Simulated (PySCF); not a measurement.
## Electronic structure of C$_{3}$H$_{12}$N$_{2}$Si$_{3}$ in real space

The calculation's input:

```
{"job": {"kind": "nmr", "xc": "PBE0", "basis": "pcSseg-1"}, "charge": 0, "multiplicity": 1}
C      2.057764    -2.345868    -0.350359
C      0.959446    -1.937352     0.261408
Si     0.623276    -0.163626     0.767938
N      1.862418     0.794139     0.024840
C      1.759669     1.781444    -0.728778
N     -1.004072     0.297171     0.312692
Si    -2.058062    -0.817608    -0.516008
Si    -1.565179     1.898807     0.697748
H      2.229508    -3.379425    -0.613693
H      2.837211    -1.651379    -0.615557
H      0.201969    -2.666982     0.517003
H      0.807965     0.048606     2.206303
H      2.658808     2.265471    -1.103848
H      0.804397     2.215623    -1.047380
H     -2.463968    -1.877973     0.412878
H     -1.351854    -1.383454    -1.667901
H     -3.230859    -0.066105    -0.959557
H     -0.483497     2.600084     1.387035
H     -2.745026     1.803131     1.559792
H     -1.905061     2.595974    -0.547592
```

Command:

```sh
OMP_NUM_THREADS=1 python probes_run.py task.json out
```

Geometry: GFN2-xTB.

Level of theory: PySCF 2.14.0, PBE0/pcSseg-1, SCF density, gas phase, non-relativistic.

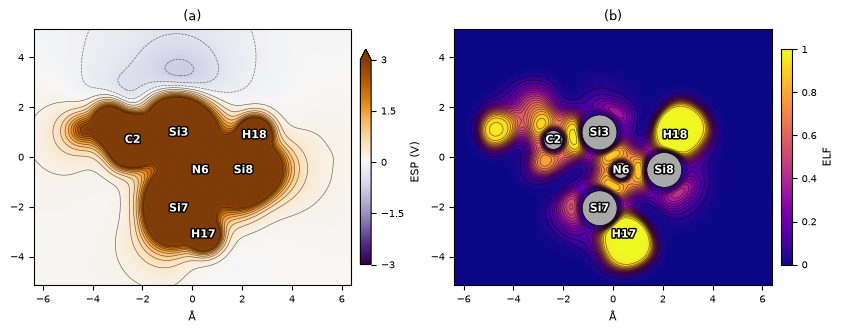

Figure 1. (a) molecular electrostatic potential; (b) electron localisation function on the plane of atoms Si3, N6 and Si7. Grey discs cover the atomic cores in the ELF map.

### What does the map show?

Atoms in the plane: C, Si, N and H. Si–N (1.75 Å): the ELF peaks at about 0.90 between the atoms (a shared but strongly polarised pair). C–Si (1.88 Å): the ELF peaks at about 0.95 between the atoms (localised, covalent bonding). Si–H (1.46 Å): the ELF climbs to about 1 towards the hydrogen, as it does in any bond to H. In this plane, outside the dense part of the molecule, the potential is most negative (−0.8 V) near N4, which lies off the plane.

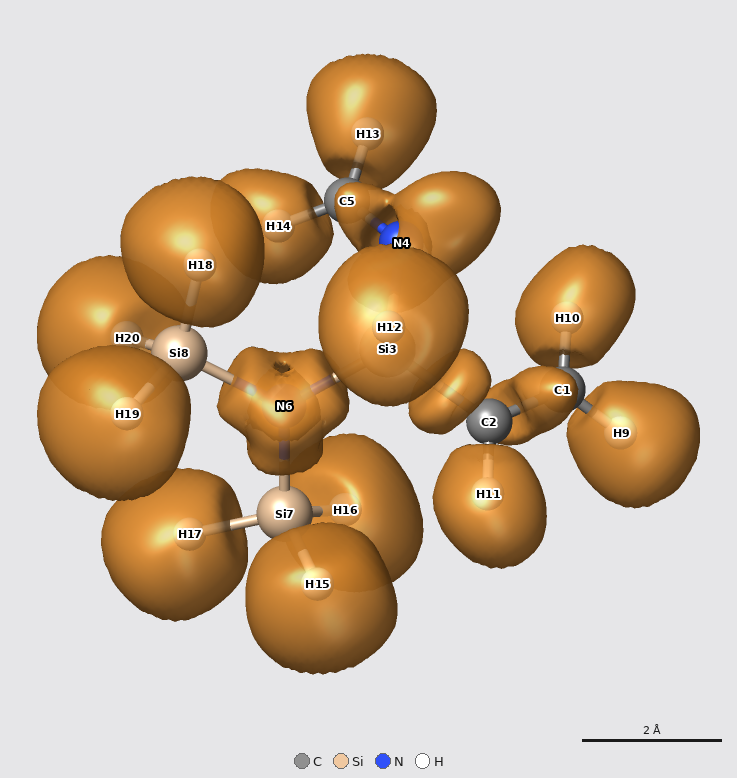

Figure 2. Isosurface of the electron localisation function at 0.75 (orange), seen across its widest extent. Core shells and regions of very low density are left out.

### Describe the localisation domains.

The surface consists of one region between bonded C–C atoms (shared pairs), one region between bonded C–Si atoms (shared pairs), twelve regions around hydrogen nuclei and two regions on N in which the atom's valence shell and bonds are merged. Along the contacts the grid gives the following. C–N (1.25 Å): the ELF peaks at about 0.90 between the atoms: a multiple bond. C–C (1.32 Å): the ELF peaks at about 0.90 between the atoms; a multiple bond.

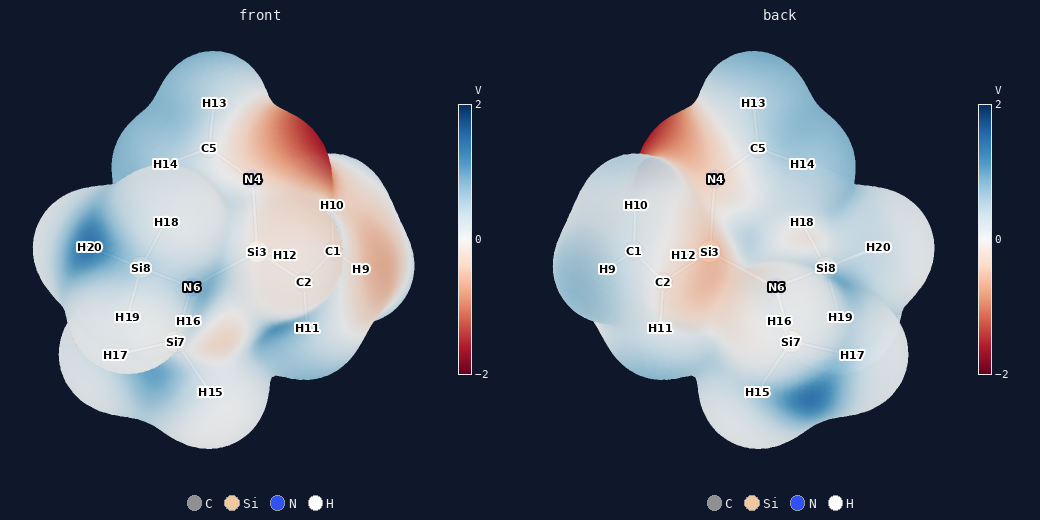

Figure 3. The electrostatic potential painted on the density surface at 0.002 e/bohr³, seen from the front and from behind; the colour scale runs from red (negative) to blue (positive).

### Which sites attract a positive test charge, and which a negative one?

A positive charge is drawn to the negative regions and a negative charge to the positive ones. The most negative region (about −1.5 V) lies over N4, the most positive (about +1.4 V) over Si7 and Si8. N4 is a likely acceptor of a hydrogen bond.

### How polar is the molecule by this calculation?

Its dipole moment is 1.21 D.

Run time: the PBE0/pcSseg-1 NMR shielding run behind this (20 atoms in its input) took 53 s (wall time) on one thread of Intel Xeon Platinum 8488C, with a peak memory of 1 GiB. The host was shared with other jobs.
